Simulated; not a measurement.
# A breaking trace: C4, between Ag (111) faces with pyramids, part 3 of 5

Aim: conductance and force as the electrodes are drawn apart.

DFT PBE, plane waves, PAW; relaxation of a junction, electrodes held but for their tips (the session's first sound run).

So far, conductance (G₀): step 3 (transmission between the leads, displacement 0 Å) 0.0242.

## Step 5: The open system, displacement 0.4 Å

This step: DFT PBE, plane waves, PAW; transmission of a junction between electrodes.

The transmission is computed for this geometry in the same way.

input.yaml reads:

```yaml
crystal:
  lattice:
    - [8.8034794258, 0.0, 0.0]
    - [4.4017397129, 7.6240368244, 0.0]
    - [0.0, 0.0, 29.6575920478]
  atoms:
    - { symbol: Ag, position: [0.722222222, 0.722222222, 0.0] }
    - { symbol: Ag, position: [0.722222222, 0.055555556, 0.0] }
    - { symbol: Ag, position: [0.722222222, 0.388888889, 0.0] }
    - { symbol: Ag, position: [0.055555556, 0.722222222, 0.0] }
    - { symbol: Ag, position: [0.0555555557, 0.0555555557, 0.0] }
    - { symbol: Ag, position: [0.0555555557, 0.3888888887, 0.0] }
    - { symbol: Ag, position: [0.388888889, 0.722222222, 0.0] }
    - { symbol: Ag, position: [0.3888888887, 0.0555555557, 0.0] }
    - { symbol: Ag, position: [0.388888889, 0.388888889, 0.0] }
    - { symbol: Ag, position: [0.8333333333, 0.8333333333, 0.080788879] }
    - { symbol: Ag, position: [0.833333333, 0.166666667, 0.080788879] }
    - { symbol: Ag, position: [0.833333333, 0.5, 0.080788879] }
    - { symbol: Ag, position: [0.166666667, 0.833333333, 0.080788879] }
    - { symbol: Ag, position: [0.1666666667, 0.1666666667, 0.080788879] }
    - { symbol: Ag, position: [0.166666667, 0.5, 0.080788879] }
    - { symbol: Ag, position: [0.5, 0.833333333, 0.080788879] }
    - { symbol: Ag, position: [0.5, 0.166666667, 0.080788879] }
    - { symbol: Ag, position: [0.5, 0.5, 0.080788879] }
    - { symbol: Ag, position: [0.9444444443, 0.9444444443, 0.161577758] }
    - { symbol: Ag, position: [0.944444444, 0.277777778, 0.161577758] }
    - { symbol: Ag, position: [0.9444444443, 0.6111111113, 0.161577758] }
    - { symbol: Ag, position: [0.277777778, 0.944444444, 0.161577758] }
    - { symbol: Ag, position: [0.277777778, 0.277777778, 0.161577758] }
    - { symbol: Ag, position: [0.277777778, 0.611111111, 0.161577758] }
    - { symbol: Ag, position: [0.6111111113, 0.9444444443, 0.161577758] }
    - { symbol: Ag, position: [0.611111111, 0.277777778, 0.161577758] }
    - { symbol: Ag, position: [0.611111111, 0.611111111, 0.161577758] }
    - { symbol: Ag, position: [0.3932166992, 0.3932166992, 0.2405186757] }
    - { symbol: Ag, position: [0.7135666017, 0.3932166992, 0.2405186757] }
    - { symbol: Ag, position: [0.3932166992, 0.7135666017, 0.2405186757] }
    - { symbol: Ag, position: [0.5, 0.5, 0.3240414235] }
    - { symbol: C, position: [0.5, 0.5, 0.3943542471] }
    - { symbol: C, position: [0.5, 0.5, 0.4366446502] }
    - { symbol: C, position: [0.5, 0.5, 0.4825664708] }
    - { symbol: C, position: [0.5, 0.5, 0.5248568738] }
    - { symbol: Ag, position: [0.5, 0.5, 0.5951696975] }
    - { symbol: Ag, position: [0.6067833008, 0.6067833008, 0.6786924453] }
    - { symbol: Ag, position: [0.2864333983, 0.6067833008, 0.6786924453] }
    - { symbol: Ag, position: [0.6067833008, 0.2864333983, 0.6786924453] }
    - { symbol: Ag, position: [0.388888889, 0.388888889, 0.757633363] }
    - { symbol: Ag, position: [0.388888889, 0.722222222, 0.757633363] }
    - { symbol: Ag, position: [0.3888888887, 0.0555555557, 0.757633363] }
    - { symbol: Ag, position: [0.722222222, 0.388888889, 0.757633363] }
    - { symbol: Ag, position: [0.722222222, 0.722222222, 0.757633363] }
    - { symbol: Ag, position: [0.722222222, 0.055555556, 0.757633363] }
    - { symbol: Ag, position: [0.0555555557, 0.3888888887, 0.757633363] }
    - { symbol: Ag, position: [0.055555556, 0.722222222, 0.757633363] }
    - { symbol: Ag, position: [0.0555555557, 0.0555555557, 0.757633363] }
    - { symbol: Ag, position: [0.5, 0.5, 0.838422242] }
    - { symbol: Ag, position: [0.5, 0.833333333, 0.838422242] }
    - { symbol: Ag, position: [0.5, 0.166666667, 0.838422242] }
    - { symbol: Ag, position: [0.833333333, 0.5, 0.838422242] }
    - { symbol: Ag, position: [0.8333333333, 0.8333333333, 0.838422242] }
    - { symbol: Ag, position: [0.833333333, 0.166666667, 0.838422242] }
    - { symbol: Ag, position: [0.166666667, 0.5, 0.838422242] }
    - { symbol: Ag, position: [0.166666667, 0.833333333, 0.838422242] }
    - { symbol: Ag, position: [0.1666666667, 0.1666666667, 0.838422242] }
    - { symbol: Ag, position: [0.611111111, 0.611111111, 0.919211121] }
    - { symbol: Ag, position: [0.6111111113, 0.9444444443, 0.919211121] }
    - { symbol: Ag, position: [0.611111111, 0.277777778, 0.919211121] }
    - { symbol: Ag, position: [0.9444444443, 0.6111111113, 0.919211121] }
    - { symbol: Ag, position: [0.9444444443, 0.9444444443, 0.919211121] }
    - { symbol: Ag, position: [0.944444444, 0.277777778, 0.919211121] }
    - { symbol: Ag, position: [0.277777778, 0.611111111, 0.919211121] }
    - { symbol: Ag, position: [0.277777778, 0.944444444, 0.919211121] }
    - { symbol: Ag, position: [0.277777778, 0.277777778, 0.919211121] }
kpoints:
  mp_grid: { grid: [4, 4, 1] }
scf:
  occupations: { method: fermi_dirac, width: 0.1 }
hamiltonian:
  xc: pbe
output:
  transmission:
    leads: [[57, 0]]
    e_range: [-0.42, 0.42]
    de: 0.035
    kmesh: [4, 4]
  write_potential: true
  write_density: true
  volumetric_format: npy
```

Started as:

```
$ dft run input.yaml --threads 16 --pin off --max-ram 61440MiB --backend cuda --events-out ev --progress --plain --runs-dir out --max-vram 78GiB
```

Numbers of over 12 decimals in the logs are rounded to 6 here.

What it wrote:

```text
[...]
Crystal: 66 atoms, lattice volume = 1990.560 Å³
Basis set: ecut = 420 eV, 38937 PW (Γ)
Bands: 717, of which v1, the nominal top of the filled ones, is band 597 counted from 1 (596 counted from 0)
Symmetry: 12 space group operations
[...]
k-points: 4 of 16
[...]
SCF iter   1: F=—  HF=-471603.204936 eV  |F-HF|=—  |Δ(HF+E_count)|=         —  Δρ=4.56e-3  dr2=4.40e0  ethr=1.77e-3  ⟨swp⟩=5.0  Hψ=9953  notcnv=0  defer=343
[...]
SCF iter   6: F=—  HF=-471602.460478 eV  |F-HF|=—  |Δ(HF+E_count)|=   1.06e-1  Δρ=6.53e-4  dr2=1.75e-1  ethr=1.23e-4  ⟨swp⟩=2.0  Hψ=2684  notcnv=0  defer=338
[...]
SCF iter  16: F=—  HF=-471602.453242 eV  |F-HF|=—  |Δ(HF+E_count)|=   2.85e-5  Δρ=1.79e-5  dr2=8.43e-5  ethr=4.54e-9  ⟨swp⟩=2.0  Hψ=3433  notcnv=0  defer=342
[...]
SCF iter  18: F=-471602.453239 eV  HF=-471602.453239 eV  |F-HF|=9.27e-8  |Δ(HF+E_count)|=   7.61e-8  Δρ=6.48e-7  dr2=9.52e-8  ethr=8.38e-12  ⟨swp⟩=13.0  Hψ=13638  notcnv=0
SCF 1 converged in 18 iterations: F = -471602.453239 eV  dr2 = 9.52e-8
[...]
transmission: 24 of 148 steps passed
transmission: 39 of 148 steps passed
[...]
transmission: 148 of 148 steps passed
[...]
SCF converged after 18 iterations
[...]
--- Transmission ---
  basis      : 583 plane waves across, 37 finite elements along
  points     : 4, standing for a mesh of 4 x 4
  on the GPU : 4 of these points
[...]
filled         : 7.0 meV over the level at which it is neutral
    channels       : 7.687500e0 a spin
[...]
junction   : crystal 0 to crystal 0, -0.50 to 26.76 Å
    transmission   : 1.615530e-2 a spin
[...]
resistance     : 4.8622e-1 Ω µm² beyond half of each lead's own
```

It took 52 s on 1 × NVIDIA GB200 with 16 threads of Arm Neoverse V2, shared host; peak memory 6.4 GiB; 6.2 min of CPU time.

Numbers from this step:

```yaml
energy_at_zero_smearing: -471602.0717 eV
transmission_at_the_fermi_level: 0.01616
step_of_the_lead_s_hamiltonian: 34 meV
conductance: 0.01777 G₀
conductance_of_the_bulk_lead_a_3x3_cell_mean_over_the_mesh: 7.679 G₀
```

Transmission, one spin against energy, zero at the Fermi level:

```
energy (eV)  transmission, one spin
     -0.420                  0.0166
     -0.315                   0.193
     -0.280                    1.25
     -0.245                   0.697
     -0.140                  0.0460
     -0.035                  0.0192
      0.000                  0.0162
      0.035                  0.0147
      0.140                  0.0121
      0.245                 0.00928
      0.315                 0.00681
      0.420                 0.00839
```

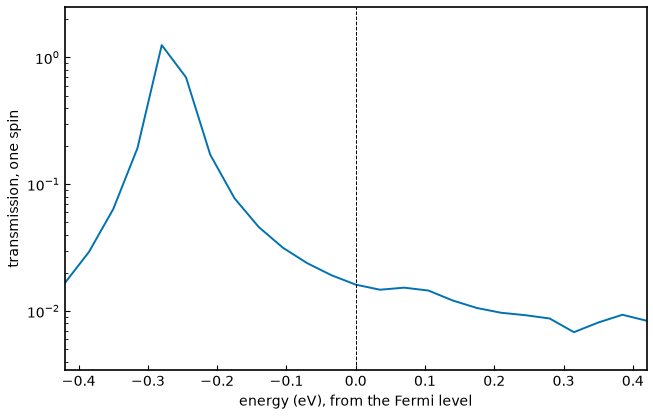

Transmission, one spin, plotted against energy.

The conductance is 0.0178 G₀. The conductance is 0.74 times that of the last run that gave one. The lead's Hamiltonian steps by 34.0 meV, which the program calls too much for a lead. The largest term of the program's error estimate is 43 %, from the steps of its leads' Hamiltonians or their offsets.

## Step 6: Relaxation of the scattering region, displacement 0.8 Å

This step: DFT PBE, plane waves, PAW; relaxation of a junction, electrodes held but for their tips.

The electrodes are moved to a displacement of 0.8 Å, starting from the last relaxed geometry, with the added length put in thirds behind each tip atom and into one gap between the tips; the free atoms then relax.

The cell differs from the one that the last finished run ended in (c 29.658 → 30.058 Å).

input.yaml reads:

```yaml
crystal:
  lattice:
    - [8.8034794258, 0.0, 0.0]
    - [4.4017397129, 7.6240368244, 0.0]
    - [0.0, 0.0, 30.0575920478]
  atoms:
    - { symbol: Ag, position: [0.722222222, 0.722222222, 0.0] }
    - { symbol: Ag, position: [0.722222222, 0.055555556, 0.0] }
    - { symbol: Ag, position: [0.722222222, 0.388888889, 0.0] }
    - { symbol: Ag, position: [0.055555556, 0.722222222, 0.0] }
    - { symbol: Ag, position: [0.055555556, 0.055555556, 0.0] }
    - { symbol: Ag, position: [0.055555556, 0.388888889, 0.0] }
    - { symbol: Ag, position: [0.388888889, 0.722222222, 0.0] }
    - { symbol: Ag, position: [0.388888889, 0.055555556, 0.0] }
    - { symbol: Ag, position: [0.388888889, 0.388888889, 0.0] }
    - { symbol: Ag, position: [0.833333333, 0.833333333, 0.079713758] }
    - { symbol: Ag, position: [0.833333333, 0.166666667, 0.079713758] }
    - { symbol: Ag, position: [0.833333333, 0.5, 0.079713758] }
    - { symbol: Ag, position: [0.166666667, 0.833333333, 0.079713758] }
    - { symbol: Ag, position: [0.166666667, 0.166666667, 0.079713758] }
    - { symbol: Ag, position: [0.166666667, 0.5, 0.079713758] }
    - { symbol: Ag, position: [0.5, 0.833333333, 0.079713758] }
    - { symbol: Ag, position: [0.5, 0.166666667, 0.079713758] }
    - { symbol: Ag, position: [0.5, 0.5, 0.079713758] }
    - { symbol: Ag, position: [0.944444444, 0.944444444, 0.159427516] }
    - { symbol: Ag, position: [0.944444444, 0.277777778, 0.159427516] }
    - { symbol: Ag, position: [0.944444444, 0.611111111, 0.159427516] }
    - { symbol: Ag, position: [0.277777778, 0.944444444, 0.159427516] }
    - { symbol: Ag, position: [0.277777778, 0.277777778, 0.159427516] }
    - { symbol: Ag, position: [0.277777778, 0.611111111, 0.159427516] }
    - { symbol: Ag, position: [0.611111111, 0.944444444, 0.159427516] }
    - { symbol: Ag, position: [0.611111111, 0.277777778, 0.159427516] }
    - { symbol: Ag, position: [0.611111111, 0.611111111, 0.159427516] }
    - { symbol: Ag, position: [0.393216699, 0.393216699, 0.237317905] }
    - { symbol: Ag, position: [0.713566602, 0.393216699, 0.237317905] }
    - { symbol: Ag, position: [0.393216699, 0.713566602, 0.237317905] }
    - { symbol: Ag, position: [0.5, 0.5, 0.324165078] }
    - { symbol: C, position: [0.5, 0.5, 0.393542194] }
    - { symbol: C, position: [0.5, 0.5, 0.435269805] }
    - { symbol: C, position: [0.5, 0.5, 0.485016437] }
    - { symbol: C, position: [0.5, 0.5, 0.526744048] }
    - { symbol: Ag, position: [0.5, 0.5, 0.596121164] }
    - { symbol: Ag, position: [0.606783301, 0.606783301, 0.682968337] }
    - { symbol: Ag, position: [0.286433398, 0.606783301, 0.682968337] }
    - { symbol: Ag, position: [0.606783301, 0.286433398, 0.682968337] }
    - { symbol: Ag, position: [0.388888889, 0.388888889, 0.760858726] }
    - { symbol: Ag, position: [0.388888889, 0.722222222, 0.760858726] }
    - { symbol: Ag, position: [0.388888889, 0.055555556, 0.760858726] }
    - { symbol: Ag, position: [0.722222222, 0.388888889, 0.760858726] }
    - { symbol: Ag, position: [0.722222222, 0.722222222, 0.760858726] }
    - { symbol: Ag, position: [0.722222222, 0.055555556, 0.760858726] }
    - { symbol: Ag, position: [0.055555556, 0.388888889, 0.760858726] }
    - { symbol: Ag, position: [0.055555556, 0.722222222, 0.760858726] }
    - { symbol: Ag, position: [0.055555556, 0.055555556, 0.760858726] }
    - { symbol: Ag, position: [0.5, 0.5, 0.840572484] }
    - { symbol: Ag, position: [0.5, 0.833333333, 0.840572484] }
    - { symbol: Ag, position: [0.5, 0.166666667, 0.840572484] }
    - { symbol: Ag, position: [0.833333333, 0.5, 0.840572484] }
    - { symbol: Ag, position: [0.833333333, 0.833333333, 0.840572484] }
    - { symbol: Ag, position: [0.833333333, 0.166666667, 0.840572484] }
    - { symbol: Ag, position: [0.166666667, 0.5, 0.840572484] }
    - { symbol: Ag, position: [0.166666667, 0.833333333, 0.840572484] }
    - { symbol: Ag, position: [0.166666667, 0.166666667, 0.840572484] }
    - { symbol: Ag, position: [0.611111111, 0.611111111, 0.920286242] }
    - { symbol: Ag, position: [0.611111111, 0.944444444, 0.920286242] }
    - { symbol: Ag, position: [0.611111111, 0.277777778, 0.920286242] }
    - { symbol: Ag, position: [0.944444444, 0.611111111, 0.920286242] }
    - { symbol: Ag, position: [0.944444444, 0.944444444, 0.920286242] }
    - { symbol: Ag, position: [0.944444444, 0.277777778, 0.920286242] }
    - { symbol: Ag, position: [0.277777778, 0.611111111, 0.920286242] }
    - { symbol: Ag, position: [0.277777778, 0.944444444, 0.920286242] }
    - { symbol: Ag, position: [0.277777778, 0.277777778, 0.920286242] }
kpoints:
  mp_grid: { grid: [2, 2, 1] }
scf:
  occupations: { method: fermi_dirac, width: 0.1 }
hamiltonian:
  xc: pbe
relax:
  constraints:
    - { sites: [0, 1, 2, 3, 4, 5, 6, 7, 8, 9, 10, 11, 12, 13, 14, 15, 16, 17, 18, 19, 20, 21, 22, 23, 24, 25, 26, 39, 40, 41, 42, 43, 44, 45, 46, 47, 48, 49, 50, 51, 52, 53, 54, 55, 56, 57, 58, 59, 60, 61, 62, 63, 64, 65] }
  f_tol: 0.05
  max_steps: 45
```

What it wrote:

```text
[...]
Crystal: 66 atoms, lattice volume = 2017.407 Å³
Basis set: ecut = 420 eV, 39455 PW (Γ), exchange–correlation on 120×120×432 points (8 copies of the dense FFT grid, shifted against one another)
Bands: 717, of which v1, the nominal top of the filled ones, is band 597 counted from 1 (596 counted from 0)
Symmetry: 12 space group operations
[...]
k-points: 2 of 4
[...]
- { symbol: Ag, position: [0.388889, 0.055556, 0.0] }
[...]
- { symbol: C, position: [0.5, 0.500000, 0.395604] }
    - { symbol: C, position: [0.5, 0.500000, 0.437432] }
    - { symbol: C, position: [0.5, 0.500000, 0.482855] }
    - { symbol: C, position: [0.5, 0.500000, 0.524682] }
[...]
- { symbol: Ag, position: [0.944444, 0.277777778, 0.920286] }
    - { symbol: Ag, position: [0.277778, 0.611111111, 0.920286] }
    - { symbol: Ag, position: [0.277777778, 0.944444444, 0.920286] }
    - { symbol: Ag, position: [0.277778, 0.277777778, 0.920286] }
[key lines of the parts left out:]
SCF converged after 5 iterations
```

Wall time 6 s (1 × NVIDIA GB200 with 16 threads); peak memory 1.6 GiB; 15 s of CPU time.

Step by step:

```
step  energy less that of the first step (eV)  largest force component (eV/Å)
   1                                   0.0000                          3.5568
   2                                  -0.2476                          2.0026
   3                                  -0.2874                          0.9738
   4                                  -0.2946                          0.0415
   5                                  -0.2947                          0.0591
   6                                  -0.2947                          0.0089
```

Forces are held to the 12 operations that the run works with; a distortion that breaks them can't arise in this run.

The atoms that moved most (Å):

```
atom      dx      dy      dz  length
 C33   0.000   0.000   0.065   0.065
 C34   0.000   0.000  -0.065   0.065
 C32   0.000   0.000   0.062   0.062
 C35   0.000   0.000  -0.062   0.062
Ag36   0.000   0.000  -0.040   0.040
Ag31   0.000   0.000   0.040   0.040
Ag29  -0.008   0.004   0.024   0.026
Ag30   0.000  -0.009   0.024   0.026
```

The largest force component on a free atom ends at 0.009 eV/Å, under the limit of 0.05. The apex atoms end 8.09 Å apart, and their nearest bridge atoms lie at 2.11 Å (Ag–C) and 2.11 Å (Ag–C).

(Part 3 of 5 ends here.)

[Logs are printed without paths, hosts, clocks, repeated set-up lines and the standing remarks that a program may print on its own settings, such as how far it seeks lower states.]

[Hosts, paths, dates, database ids (printed as entryN), source tags and the programs' standing remarks are cut or masked in the printed files.]
